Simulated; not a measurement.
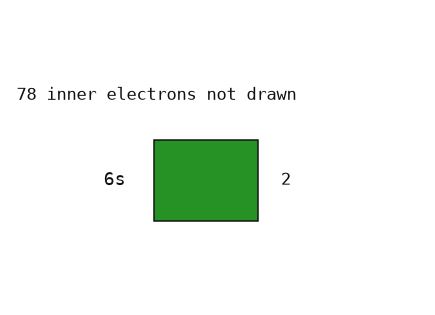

*The outer shells as the input fills them: a box for each of the 2l + 1 orbitals, shaded by the share of the shell that is filled, with the electron count at the right.*

Atomic calculation, with input and output: Au⁻

- system: Au⁻, configuration [Hg].
- method: scalar-relativistic Kohn-Sham, PBE, spin-polarised, spherical densities, point nucleus (a radial solver)

## Input file
```
Z 79
configuration [Hg]
relativity scalar-relativistic
functional pbe,pbe
spin polarised
nucleus point
c 137.035999084
```

Energies in input and log are in hartree, lengths in bohr.

Hardware: 1 CPU thread, shared host.

## Log
```
1s      1   1.0000       -2968.68855123
2s      1   1.0000        -523.58665211
2p      1   3.0000        -452.53197773
3s      1   1.0000        -123.39859958
3p      1   3.0000        -102.79345567
3d      1   5.0000         -80.80715721
4s      1   1.0000         -26.59822855
4p      1   3.0000         -19.84332343
4d      1   5.0000         -11.73978496
4f      1   7.0000          -2.74432607
5s      1   1.0000          -3.74395835
5p      1   3.0000          -1.95663819
5d      1   5.0000          -0.01253821
1s      2   1.0000       -2968.68855123
2s      2   1.0000        -523.58665211
2p      2   3.0000        -452.53197773
3s      2   1.0000        -123.39859958
3p      2   3.0000        -102.79345567
3d      2   5.0000         -80.80715721
4s      2   1.0000         -26.59822855
4p      2   3.0000         -19.84332343
4d      2   5.0000         -11.73978496
4f      2   7.0000          -2.74432607
5s      2   1.0000          -3.74395835
5p      2   3.0000          -1.95663819
5d      2   5.0000          -0.01253821
Etot -19011.470849085094
Ekin 21274.515469993443
Encl -47271.379572297
Eh 7347.160143669722
Exc -361.76689045125653
err 0.7257287255019682
it 170
```

## Outcome

```
                   quantity                value
                    outcome        not converged
               total energy  −19011.4708 hartree
             kinetic energy   21274.5155 hartree
    electron–nucleus energy  −47271.3796 hartree
             Hartree energy    7347.1601 hartree
exchange–correlation energy  −361.766890 hartree
             SCF iterations                  170
                  wall time                  5 s
```

## What went wrong

The run did not meet its convergence test in 170 iterations, so its last values are not results.
